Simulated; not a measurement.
**GaH2ClF: molecular dynamics (part 1 of 3)**

- system: GaH2ClF, multiplicity 2
- method: UKS PBE/def2-SVP

It belongs to a series of runs on one base structure; here: dynamics from the highest image of the converged band. Figures and captions count atoms from 1; the log counts them from 0 in places.

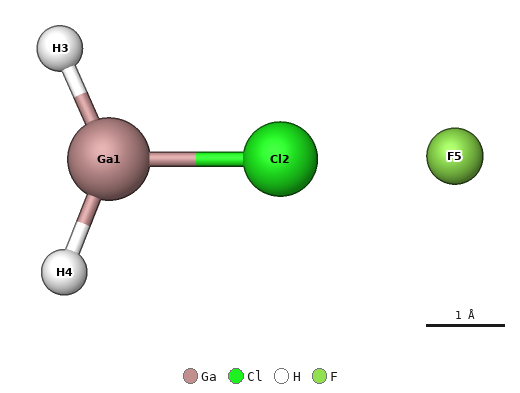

**Figure 1.** The input geometry (ball-and-stick view, seen on its broad side; atoms are numbered from 1 in the order of the input). Sticks mark near contacts. Bond lengths as drawn: Cl–Ga 2.20 Å and Ga–H 1.57 Å.

## Summary

- outcome: finished
- mean temperature over the second half: 341 K
- trajectory: 200 steps, 100 fs
- ensemble: nve
- temperature in the input: 300.0 K
- time step: 0.5 fs
- potential energy (last step): −67619.3969 eV
- mean-field energy (last step): −67619.3969 eV
- ⟨S²⟩ (last step): 0.751
- largest force (length of the vector) (last step): 0.610 eV/Å
- hardware: 2 threads of Arm Neoverse V1, 24 GiB of memory available, shared host
- wall time: 6.1 min (CPU time 12 min)
- peak memory: 0.14 GiB

## Notes

So short a trajectory is not equilibrated.

## Input
```yaml
crystal:
  periodic: [false, false, false]
  atoms:
    - { symbol: Ga, position_ang: [0.155193, -0.262625, -0.002251] }
    - { symbol: Cl, position_ang: [-0.132803, 0.319142, 2.104357] }
    - { symbol: H, position_ang: [1.378327, -1.210889, -0.246185] }
    - { symbol: H, position_ang: [-0.928119, 0.398691, -0.921428] }
    - { symbol: F, position_ang: [-0.472596, 0.75568, 4.275506] }
magnetization:
  spin_polarized: true
  initial_magnetization: 1
basis:
  gaussian: { orbitals: def2-SVP }
hamiltonian:
  xc: pbe
md:
  timestep: 0.5
  n_steps: 200
  ensemble: nve
  temperature: 300.0
  initial_velocities: maxwell_boltzmann
  seed: 5398
```

Run as:
```bash
dft run input.yaml --threads 2 --pin off --max-ram 3072MiB --backend cpu --events-out ev --progress --plain --runs-dir out
```

## Log
```
Engine: dft, aarch64-unknown-linux-gnu
Functional definition: PBE
  parameter kappa = 0.804
  parameter beta = 0.06672455060314922
  exchange = pbe_x(kappa = kappa, mu = beta*pi^2/3)
  correlation = pbe_c(beta = beta)
814 factors; their error is unknown
mean field evaluation 1: about -67612.9744 eV, gradient 3.8e1 eV
mean field evaluation 2: about -67275.4693 eV, gradient 1.4e2 eV
mean field evaluation 4: about -67608.9220 eV, gradient 3.5e1 eV
mean field evaluation 8: about -67619.3441 eV, gradient 2.9e-2 eV
mean field evaluation 16: about -67615.9166 eV, gradient 1.8e1 eV
mean field evaluation 32: about -67619.1259 eV, gradient 5.8e0 eV
mean field -67619.30398222 eV, -2484.9635873360 hartree, gradient 8.4e-6 eV, S^2 0.751295; 7 other end points of the search recorded, 0 dependent functions left out
the calculation of the forces begins
reference -67619.30401483 eV, -2484.9635885344 hartree; 30, 29 occupied and 44, 45 virtual orbitals, 814 factors
md step     0: t =     0.00 fs  T =   300.0 K  F+E_penalty+E_count = -67619.30398222 eV  E_kin = 0.116334 eV  conserved = -67619.18764822 eV  (149 SCF iters)
these checks for a lower state are left out or cut short: starts, cluster_reference, orbital_swaps, neighbouring_geometries, increment
814 factors; their error is unknown
mean field -67619.30399957 eV, -2484.9635879736 hartree, gradient 2.1e-5 eV, S^2 0.751298; 0 other end points of the search recorded, 0 dependent functions left out
the calculation of the forces begins
reference -67619.30403217 eV, -2484.9635891719 hartree; 30, 29 occupied and 44, 45 virtual orbitals, 814 factors
md step     1: t =     0.50 fs  T =   300.0 K  F+E_penalty+E_count = -67619.30399957 eV  E_kin = 0.116352 eV  conserved = -67619.18764744 eV  (36 SCF iters)
[... from here on the SCF iterations and repeated set-up lines of each step are left out, up to the last step ...]
md step     2: t =     1.00 fs  T =   298.9 K  F+E_penalty+E_count = -67619.30356249 eV  E_kin = 0.115917 eV  conserved = -67619.18764565 eV  (36 SCF iters)
md step     3: t =     1.50 fs  T =   296.7 K  F+E_penalty+E_count = -67619.30269896 eV  E_kin = 0.115056 eV  conserved = -67619.18764302 eV  (33 SCF iters)
md step     4: t =     2.00 fs  T =   293.5 K  F+E_penalty+E_count = -67619.30144988 eV  E_kin = 0.113810 eV  conserved = -67619.18763960 eV  (33 SCF iters)
md step     5: t =     2.50 fs  T =   289.4 K  F+E_penalty+E_count = -67619.29986605 eV  E_kin = 0.112230 eV  conserved = -67619.18763615 eV  (33 SCF iters)
md step     6: t =     3.00 fs  T =   284.6 K  F+E_penalty+E_count = -67619.29800245 eV  E_kin = 0.110370 eV  conserved = -67619.18763272 eV  (32 SCF iters)
md step     7: t =     3.50 fs  T =   279.2 K  F+E_penalty+E_count = -67619.29591459 eV  E_kin = 0.108285 eV  conserved = -67619.18762947 eV  (33 SCF iters)
md step     8: t =     4.00 fs  T =   273.4 K  F+E_penalty+E_count = -67619.29365457 eV  E_kin = 0.106028 eV  conserved = -67619.18762664 eV  (33 SCF iters)
md step     9: t =     4.50 fs  T =   267.3 K  F+E_penalty+E_count = -67619.29126762 eV  E_kin = 0.103643 eV  conserved = -67619.18762438 eV  (33 SCF iters)
md step    10: t =     5.00 fs  T =   260.9 K  F+E_penalty+E_count = -67619.28878986 eV  E_kin = 0.101167 eV  conserved = -67619.18762264 eV  (33 SCF iters)
md step    11: t =     5.50 fs  T =   254.3 K  F+E_penalty+E_count = -67619.28624780 eV  E_kin = 0.098626 eV  conserved = -67619.18762158 eV  (33 SCF iters)
md step    12: t =     6.00 fs  T =   247.7 K  F+E_penalty+E_count = -67619.28365815 eV  E_kin = 0.096037 eV  conserved = -67619.18762101 eV  (32 SCF iters)
md step    13: t =     6.50 fs  T =   240.9 K  F+E_penalty+E_count = -67619.28102980 eV  E_kin = 0.093409 eV  conserved = -67619.18762076 eV  (32 SCF iters)
md step    14: t =     7.00 fs  T =   234.0 K  F+E_penalty+E_count = -67619.27836631 eV  E_kin = 0.090746 eV  conserved = -67619.18762063 eV  (33 SCF iters)
md step    15: t =     7.50 fs  T =   227.1 K  F+E_penalty+E_count = -67619.27566931 eV  E_kin = 0.088049 eV  conserved = -67619.18762039 eV  (34 SCF iters)
md step    16: t =     8.00 fs  T =   220.0 K  F+E_penalty+E_count = -67619.27294201 eV  E_kin = 0.085322 eV  conserved = -67619.18761984 eV  (34 SCF iters)
md step    17: t =     8.50 fs  T =   212.9 K  F+E_penalty+E_count = -67619.27019268 eV  E_kin = 0.082574 eV  conserved = -67619.18761880 eV  (34 SCF iters)
md step    18: t =     9.00 fs  T =   205.8 K  F+E_penalty+E_count = -67619.26743730 eV  E_kin = 0.079820 eV  conserved = -67619.18761717 eV  (34 SCF iters)
md step    19: t =     9.50 fs  T =   198.8 K  F+E_penalty+E_count = -67619.26470117 eV  E_kin = 0.077086 eV  conserved = -67619.18761492 eV  (34 SCF iters)
md step    20: t =    10.00 fs  T =   191.9 K  F+E_penalty+E_count = -67619.26201902 eV  E_kin = 0.074407 eV  conserved = -67619.18761219 eV  (33 SCF iters)
md step    21: t =    10.50 fs  T =   185.2 K  F+E_penalty+E_count = -67619.25943349 eV  E_kin = 0.071824 eV  conserved = -67619.18760915 eV  (34 SCF iters)
md step    22: t =    11.00 fs  T =   178.9 K  F+E_penalty+E_count = -67619.25699205 eV  E_kin = 0.069386 eV  conserved = -67619.18760592 eV  (34 SCF iters)
md step    23: t =    11.50 fs  T =   173.1 K  F+E_penalty+E_count = -67619.25474341 eV  E_kin = 0.067140 eV  conserved = -67619.18760309 eV  (34 SCF iters)
md step    24: t =    12.00 fs  T =   168.0 K  F+E_penalty+E_count = -67619.25273186 eV  E_kin = 0.065131 eV  conserved = -67619.18760081 eV  (34 SCF iters)
md step    25: t =    12.50 fs  T =   163.5 K  F+E_penalty+E_count = -67619.25099325 eV  E_kin = 0.063394 eV  conserved = -67619.18759936 eV  (34 SCF iters)
md step    26: t =    13.00 fs  T =   159.8 K  F+E_penalty+E_count = -67619.24955074 eV  E_kin = 0.061952 eV  conserved = -67619.18759888 eV  (33 SCF iters)
md step    27: t =    13.50 fs  T =   156.8 K  F+E_penalty+E_count = -67619.24841227 eV  E_kin = 0.060813 eV  conserved = -67619.18759939 eV  (33 SCF iters)
md step    28: t =    14.00 fs  T =   154.6 K  F+E_penalty+E_count = -67619.24756988 eV  E_kin = 0.059969 eV  conserved = -67619.18760086 eV  (33 SCF iters)
md step    29: t =    14.50 fs  T =   153.2 K  F+E_penalty+E_count = -67619.24700048 eV  E_kin = 0.059397 eV  conserved = -67619.18760299 eV  (33 SCF iters)
md step    30: t =    15.00 fs  T =   152.3 K  F+E_penalty+E_count = -67619.24666928 eV  E_kin = 0.059063 eV  conserved = -67619.18760589 eV  (33 SCF iters)
md step    31: t =    15.50 fs  T =   152.0 K  F+E_penalty+E_count = -67619.24653259 eV  E_kin = 0.058924 eV  conserved = -67619.18760887 eV  (33 SCF iters)
md step    32: t =    16.00 fs  T =   152.0 K  F+E_penalty+E_count = -67619.24654388 eV  E_kin = 0.058932 eV  conserved = -67619.18761176 eV  (33 SCF iters)
md step    33: t =    16.50 fs  T =   152.3 K  F+E_penalty+E_count = -67619.24665780 eV  E_kin = 0.059044 eV  conserved = -67619.18761430 eV  (33 SCF iters)
md step    34: t =    17.00 fs  T =   152.7 K  F+E_penalty+E_count = -67619.24683465 eV  E_kin = 0.059218 eV  conserved = -67619.18761637 eV  (33 SCF iters)
md step    35: t =    17.50 fs  T =   153.2 K  F+E_penalty+E_count = -67619.24704327 eV  E_kin = 0.059425 eV  conserved = -67619.18761785 eV  (33 SCF iters)
md step    36: t =    18.00 fs  T =   153.8 K  F+E_penalty+E_count = -67619.24726267 eV  E_kin = 0.059644 eV  conserved = -67619.18761845 eV  (31 SCF iters)
md step    37: t =    18.50 fs  T =   154.4 K  F+E_penalty+E_count = -67619.24748307 eV  E_kin = 0.059865 eV  conserved = -67619.18761852 eV  (31 SCF iters)
md step    38: t =    19.00 fs  T =   154.9 K  F+E_penalty+E_count = -67619.24770394 eV  E_kin = 0.060086 eV  conserved = -67619.18761812 eV  (32 SCF iters)
md step    39: t =    19.50 fs  T =   155.5 K  F+E_penalty+E_count = -67619.24793240 eV  E_kin = 0.060315 eV  conserved = -67619.18761767 eV  (32 SCF iters)
md step    40: t =    20.00 fs  T =   156.2 K  F+E_penalty+E_count = -67619.24817921 eV  E_kin = 0.060562 eV  conserved = -67619.18761693 eV  (32 SCF iters)
md step    41: t =    20.50 fs  T =   156.9 K  F+E_penalty+E_count = -67619.24845669 eV  E_kin = 0.060840 eV  conserved = -67619.18761636 eV  (32 SCF iters)
md step    42: t =    21.00 fs  T =   157.7 K  F+E_penalty+E_count = -67619.24877441 eV  E_kin = 0.061158 eV  conserved = -67619.18761611 eV  (32 SCF iters)
md step    43: t =    21.50 fs  T =   158.6 K  F+E_penalty+E_count = -67619.24913650 eV  E_kin = 0.061520 eV  conserved = -67619.18761634 eV  (32 SCF iters)
md step    44: t =    22.00 fs  T =   159.7 K  F+E_penalty+E_count = -67619.24953946 eV  E_kin = 0.061922 eV  conserved = -67619.18761710 eV  (32 SCF iters)
md step    45: t =    22.50 fs  T =   160.8 K  F+E_penalty+E_count = -67619.24997106 eV  E_kin = 0.062353 eV  conserved = -67619.18761840 eV  (32 SCF iters)
md step    46: t =    23.00 fs  T =   161.9 K  F+E_penalty+E_count = -67619.25041043 eV  E_kin = 0.062790 eV  conserved = -67619.18762016 eV  (33 SCF iters)
md step    47: t =    23.50 fs  T =   163.0 K  F+E_penalty+E_count = -67619.25082941 eV  E_kin = 0.063207 eV  conserved = -67619.18762221 eV  (34 SCF iters)
md step    48: t =    24.00 fs  T =   163.9 K  F+E_penalty+E_count = -67619.25119518 eV  E_kin = 0.063571 eV  conserved = -67619.18762434 eV  (34 SCF iters)
md step    49: t =    24.50 fs  T =   164.6 K  F+E_penalty+E_count = -67619.25147361 eV  E_kin = 0.063847 eV  conserved = -67619.18762629 eV  (34 SCF iters)
md step    50: t =    25.00 fs  T =   165.1 K  F+E_penalty+E_count = -67619.25163341 eV  E_kin = 0.064006 eV  conserved = -67619.18762779 eV  (34 SCF iters)
md step    51: t =    25.50 fs  T =   165.1 K  F+E_penalty+E_count = -67619.25165022 eV  E_kin = 0.064022 eV  conserved = -67619.18762864 eV  (34 SCF iters)
md step    52: t =    26.00 fs  T =   164.7 K  F+E_penalty+E_count = -67619.25151031 eV  E_kin = 0.063882 eV  conserved = -67619.18762864 eV  (34 SCF iters)
md step    53: t =    26.50 fs  T =   164.0 K  F+E_penalty+E_count = -67619.25121328 eV  E_kin = 0.063586 eV  conserved = -67619.18762772 eV  (34 SCF iters)
md step    54: t =    27.00 fs  T =   162.8 K  F+E_penalty+E_count = -67619.25077342 eV  E_kin = 0.063148 eV  conserved = -67619.18762590 eV  (34 SCF iters)
md step    55: t =    27.50 fs  T =   161.4 K  F+E_penalty+E_count = -67619.25021919 eV  E_kin = 0.062596 eV  conserved = -67619.18762331 eV  (34 SCF iters)
md step    56: t =    28.00 fs  T =   159.8 K  F+E_penalty+E_count = -67619.24959116 eV  E_kin = 0.061971 eV  conserved = -67619.18762027 eV  (34 SCF iters)
md step    57: t =    28.50 fs  T =   158.1 K  F+E_penalty+E_count = -67619.24893774 eV  E_kin = 0.061321 eV  conserved = -67619.18761682 eV  (34 SCF iters)
md step    58: t =    29.00 fs  T =   156.5 K  F+E_penalty+E_count = -67619.24831128 eV  E_kin = 0.060698 eV  conserved = -67619.18761363 eV  (34 SCF iters)
md step    59: t =    29.50 fs  T =   155.1 K  F+E_penalty+E_count = -67619.24776171 eV  E_kin = 0.060151 eV  conserved = -67619.18761088 eV  (34 SCF iters)
md step    60: t =    30.00 fs  T =   154.0 K  F+E_penalty+E_count = -67619.24733215 eV  E_kin = 0.059723 eV  conserved = -67619.18760882 eV  (34 SCF iters)
md step    61: t =    30.50 fs  T =   153.3 K  F+E_penalty+E_count = -67619.24705496 eV  E_kin = 0.059447 eV  conserved = -67619.18760759 eV  (34 SCF iters)
md step    62: t =    31.00 fs  T =   153.0 K  F+E_penalty+E_count = -67619.24694946 eV  E_kin = 0.059342 eV  conserved = -67619.18760720 eV  (34 SCF iters)
md step    63: t =    31.50 fs  T =   153.2 K  F+E_penalty+E_count = -67619.24702154 eV  E_kin = 0.059414 eV  conserved = -67619.18760744 eV  (34 SCF iters)
md step    64: t =    32.00 fs  T =   153.8 K  F+E_penalty+E_count = -67619.24726565 eV  E_kin = 0.059657 eV  conserved = -67619.18760834 eV  (34 SCF iters)
md step    65: t =    32.50 fs  T =   154.9 K  F+E_penalty+E_count = -67619.24766720 eV  E_kin = 0.060058 eV  conserved = -67619.18760955 eV  (33 SCF iters)
md step    66: t =    33.00 fs  T =   156.3 K  F+E_penalty+E_count = -67619.24820693 eV  E_kin = 0.060596 eV  conserved = -67619.18761073 eV  (33 SCF iters)
md step    67: t =    33.50 fs  T =   158.0 K  F+E_penalty+E_count = -67619.24886533 eV  E_kin = 0.061254 eV  conserved = -67619.18761176 eV  (33 SCF iters)
md step    68: t =    34.00 fs  T =   159.9 K  F+E_penalty+E_count = -67619.24962623 eV  E_kin = 0.062014 eV  conserved = -67619.18761238 eV  (33 SCF iters)
md step    69: t =    34.50 fs  T =   162.1 K  F+E_penalty+E_count = -67619.25048038 eV  E_kin = 0.062868 eV  conserved = -67619.18761284 eV  (33 SCF iters)
md step    70: t =    35.00 fs  T =   164.6 K  F+E_penalty+E_count = -67619.25142571 eV  E_kin = 0.063813 eV  conserved = -67619.18761242 eV  (33 SCF iters)
md step    71: t =    35.50 fs  T =   167.3 K  F+E_penalty+E_count = -67619.25246973 eV  E_kin = 0.064858 eV  conserved = -67619.18761154 eV  (33 SCF iters)
md step    72: t =    36.00 fs  T =   170.2 K  F+E_penalty+E_count = -67619.25362708 eV  E_kin = 0.066017 eV  conserved = -67619.18761034 eV  (33 SCF iters)
md step    73: t =    36.50 fs  T =   173.6 K  F+E_penalty+E_count = -67619.25491760 eV  E_kin = 0.067309 eV  conserved = -67619.18760891 eV  (33 SCF iters)
md step    74: t =    37.00 fs  T =   177.3 K  F+E_penalty+E_count = -67619.25636362 eV  E_kin = 0.068756 eV  conserved = -67619.18760764 eV  (33 SCF iters)
md step    75: t =    37.50 fs  T =   181.5 K  F+E_penalty+E_count = -67619.25798606 eV  E_kin = 0.070379 eV  conserved = -67619.18760681 eV  (34 SCF iters)
md step    76: t =    38.00 fs  T =   186.2 K  F+E_penalty+E_count = -67619.25980075 eV  E_kin = 0.072194 eV  conserved = -67619.18760632 eV  (34 SCF iters)
md step    77: t =    38.50 fs  T =   191.4 K  F+E_penalty+E_count = -67619.26181607 eV  E_kin = 0.074210 eV  conserved = -67619.18760647 eV  (34 SCF iters)
md step    78: t =    39.00 fs  T =   197.1 K  F+E_penalty+E_count = -67619.26402985 eV  E_kin = 0.076422 eV  conserved = -67619.18760735 eV  (34 SCF iters)
md step    79: t =    39.50 fs  T =   203.3 K  F+E_penalty+E_count = -67619.26642819 eV  E_kin = 0.078819 eV  conserved = -67619.18760897 eV  (33 SCF iters)
md step    80: t =    40.00 fs  T =   209.8 K  F+E_penalty+E_count = -67619.26898508 eV  E_kin = 0.081374 eV  conserved = -67619.18761126 eV  (34 SCF iters)
md step    81: t =    40.50 fs  T =   216.7 K  F+E_penalty+E_count = -67619.27166334 eV  E_kin = 0.084049 eV  conserved = -67619.18761412 eV  (34 SCF iters)
md step    82: t =    41.00 fs  T =   223.8 K  F+E_penalty+E_count = -67619.27441662 eV  E_kin = 0.086799 eV  conserved = -67619.18761733 eV  (34 SCF iters)
md step    83: t =    41.50 fs  T =   231.0 K  F+E_penalty+E_count = -67619.27719239 eV  E_kin = 0.089572 eV  conserved = -67619.18762069 eV  (34 SCF iters)
md step    84: t =    42.00 fs  T =   238.1 K  F+E_penalty+E_count = -67619.27993554 eV  E_kin = 0.092312 eV  conserved = -67619.18762396 eV  (33 SCF iters)
md step    85: t =    42.50 fs  T =   244.9 K  F+E_penalty+E_count = -67619.28259212 eV  E_kin = 0.094965 eV  conserved = -67619.18762690 eV  (157 SCF iters)
md step    86: t =    43.00 fs  T =   251.4 K  F+E_penalty+E_count = -67619.28511306 eV  E_kin = 0.097484 eV  conserved = -67619.18762934 eV  (35 SCF iters)
md step    87: t =    43.50 fs  T =   257.4 K  F+E_penalty+E_count = -67619.28745664 eV  E_kin = 0.099826 eV  conserved = -67619.18763079 eV  (34 SCF iters)
md step    88: t =    44.00 fs  T =   262.9 K  F+E_penalty+E_count = -67619.28959192 eV  E_kin = 0.101960 eV  conserved = -67619.18763197 eV  (32 SCF iters)
md step    89: t =    44.50 fs  T =   267.8 K  F+E_penalty+E_count = -67619.29149719 eV  E_kin = 0.103865 eV  conserved = -67619.18763253 eV  (34 SCF iters)
md step    90: t =    45.00 fs  T =   272.1 K  F+E_penalty+E_count = -67619.29316079 eV  E_kin = 0.105528 eV  conserved = -67619.18763263 eV  (35 SCF iters)
md step    91: t =    45.50 fs  T =   275.8 K  F+E_penalty+E_count = -67619.29457904 eV  E_kin = 0.106947 eV  conserved = -67619.18763251 eV  (34 SCF iters)
md step    92: t =    46.00 fs  T =   278.8 K  F+E_penalty+E_count = -67619.29575326 eV  E_kin = 0.108121 eV  conserved = -67619.18763220 eV  (34 SCF iters)
md step    93: t =    46.50 fs  T =   281.2 K  F+E_penalty+E_count = -67619.29668720 eV  E_kin = 0.109055 eV  conserved = -67619.18763181 eV  (35 SCF iters)
md step    94: t =    47.00 fs  T =   283.0 K  F+E_penalty+E_count = -67619.29738448 eV  E_kin = 0.109753 eV  conserved = -67619.18763177 eV  (34 SCF iters)
md step    95: t =    47.50 fs  T =   284.2 K  F+E_penalty+E_count = -67619.29784563 eV  E_kin = 0.110214 eV  conserved = -67619.18763202 eV  (34 SCF iters)
md step    96: t =    48.00 fs  T =   284.8 K  F+E_penalty+E_count = -67619.29806752 eV  E_kin = 0.110435 eV  conserved = -67619.18763254 eV  (35 SCF iters)
md step    97: t =    48.50 fs  T =   284.7 K  F+E_penalty+E_count = -67619.29804327 eV  E_kin = 0.110410 eV  conserved = -67619.18763326 eV  (34 SCF iters)
md step    98: t =    49.00 fs  T =   284.0 K  F+E_penalty+E_count = -67619.29776333 eV  E_kin = 0.110129 eV  conserved = -67619.18763405 eV  (35 SCF iters)
md step    99: t =    49.50 fs  T =   282.6 K  F+E_penalty+E_count = -67619.29721755 eV  E_kin = 0.109583 eV  conserved = -67619.18763467 eV  (35 SCF iters)
md step   100: t =    50.00 fs  T =   280.5 K  F+E_penalty+E_count = -67619.29639816 eV  E_kin = 0.108763 eV  conserved = -67619.18763519 eV  (35 SCF iters)
md step   101: t =    50.50 fs  T =   277.6 K  F+E_penalty+E_count = -67619.29530176 eV  E_kin = 0.107667 eV  conserved = -67619.18763525 eV  (35 SCF iters)
md step   102: t =    51.00 fs  T =   274.1 K  F+E_penalty+E_count = -67619.29393225 eV  E_kin = 0.106298 eV  conserved = -67619.18763462 eV  (34 SCF iters)
```
